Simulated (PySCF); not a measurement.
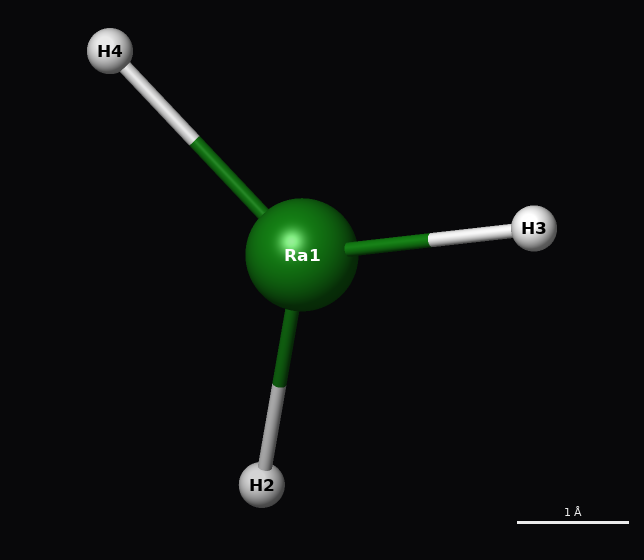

Orthographic view with a scale bar. State: charge −1, singlet. The geometry was computed by an optimisation with PBE0/x2c-TZVP (spin-free X2C).

Give an XYZ file in the frame of the picture: x to the right, y up, z towards the viewer, origin at the mean of the atomic positions.

```xyz
4
RaH3
Ra   0.00   0.00   0.00
H   -0.36  -2.09  -1.40
H    2.11   0.24   1.40
H   -1.74   1.85   0.00
```
